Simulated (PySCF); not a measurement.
**UB2PLYP/STO-3G run of N2H (dinitrogen monohydride)**

Aim: the energy change on altering one bond length of N2H (dinitrogen monohydride) at UB2PLYP/STO-3G, from 2 runs. 

The results are computed with PySCF 2.14.0.

## Step 1: Starting point

N2H has 3 atoms, charge 0, and is taken as a doublet. As SMILES, `[N]=N`. The coordinates come from a PBE0-D4/def2-TZVP relaxation.

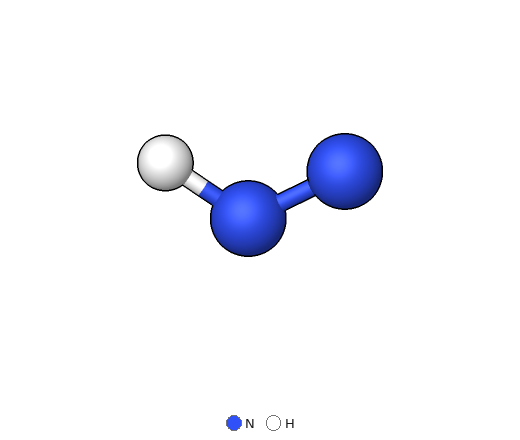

The structure, seen from a chosen angle (nitrogen blue, hydrogen white).

## Step 2: The energy at UB2PLYP/STO-3G

File run.py:

```python
from pyscf import gto, dft, mp

mol = gto.Mole()
mol.atom = [
    ('N', (0.710530, -0.606720, 0.326180)),
    ('N', (-0.268660, -0.217710, -0.170100)),
    ('H', (-0.441870, 0.824430, -0.156080)),
]
mol.max_memory = 1860
mol.basis = 'sto-3g'
mol.spin = 1
mol.charge = 0
mol.verbose = 3
mol.build()

mf = dft.UKS(mol)
mf.xc = '0.53*HF + 0.47*B88, 0.73*LYP'
mf.conv_tol = 1e-10
mf.grids.level = 5
mf.kernel()
if not mf.converged:
    mf = mf.newton().run(mf.mo_coeff, mf.mo_occ)

pt = mp.MP2(mf, frozen=2).run()
e_final = mf.e_tot + 0.27 * pt.e_corr
print('PT2 part  %.8f' % (0.27 * pt.e_corr))
print('E = %.10f Eh' % e_final)
```

Command:

```
$ OMP_NUM_THREADS=1 python run.py
```

The log of the run:

```text
WARN: HOMO -0.046883023846458 >= LUMO -0.046883023846459

converged SCF energy = -108.360468820425  <S^2> = 0.76038972  2S+1 = 2.0103629
E(UMP2) = -108.514526625749  E_corr = -0.15405780532447
E(SCS-UMP2) = -108.514047785319  E_corr = -0.153578964894398
PT2 part  -0.04159561
E = -108.4020644279 Eh
```

Wall time 3.6 s (1 thread of AMD EPYC 7R43 (Zen 3), shared host); peak memory 0.17 GiB.

## Step 3: The distorted shape at the same level

File calc.py:

```python
from pyscf import gto, dft, mp

mol = gto.Mole()
mol.atom = '''
N      1.931888    -4.691415     0.568702
N      0.081487    -3.956293    -0.369132
H     -0.835013     1.557947    -0.294948
'''
mol.spin = 1
mol.verbose = 3
mol.unit = 'bohr'
mol.basis = 'sto-3g'
mol.max_memory = 1860
mol.build()

myscf = dft.UKS(mol, xc='0.53*HF + 0.47*B88, 0.73*LYP')
myscf.conv_tol = 1e-10
myscf.grids.level = 5
myscf.kernel()
if not myscf.converged:
    myscf = myscf.newton().run(myscf.mo_coeff, myscf.mo_occ)

pt = mp.MP2(myscf, frozen=2).run()
e_tot = myscf.e_tot + 0.27 * pt.e_corr
print('PT2 part  %.8f' % (0.27 * pt.e_corr))
print('E(%s) = %.9f' % ('B2PLYP', e_tot))
```

Command:

```
$ OMP_NUM_THREADS=1 python calc.py
```

The log of the run:

```text
WARN: HOMO -0.123683652889855 >= LUMO -0.123683652889854

converged SCF energy = -108.336949888279  <S^2> = 0.75001366  2S+1 = 2.0000137
E(UMP2) = -108.576111114377  E_corr = -0.239161226098197
E(SCS-UMP2) = -108.568825905063  E_corr = -0.231876016784355
PT2 part  -0.06457353
E(B2PLYP) = -108.401523419
```

Run time: 3.3 s. Hardware: 1 thread of AMD EPYC 7R43 (Zen 3), shared host; peak memory 0.16 GiB.

## Step 4: What came out

Level: UB2PLYP/STO-3G, 2 core orbitals frozen.

| quantity | value |
| --- | --- |
| first shape: total energy | -108.40206 Eh |
| first shape: dipole moment (SCF part) | 1.81 D |
| first shape: HOMO energy (SCF part's orbitals) (highest over α and β) | -5.63 eV |
| first shape: LUMO energy (SCF part's orbitals) (lowest over α and β) | 3.48 eV |
| first shape: ⟨S²⟩ | 0.760 |
| distorted shape: total energy | -108.40152 Eh |
| distorted shape: dipole moment (SCF part) | 0.00 D |
| distorted shape: HOMO energy (SCF part's orbitals) (highest over α and β) | -8.98 eV |
| distorted shape: LUMO energy (SCF part's orbitals) (lowest over α and β) | 3.26 eV |
| distorted shape: ⟨S²⟩ | 0.750 |
| energy change with the N2–H3 bond stretched from 1.057 to 2.958 Å | 0.015 eV |

**Reading.** With the N2–H3 bond stretched from 1.057 to 2.958 Å the energy rises by 0.01 eV (1.4 kJ/mol). The first shape isn't relaxed at this level, so the change isn't measured from a minimum. The minimal basis adds a large error of its own.
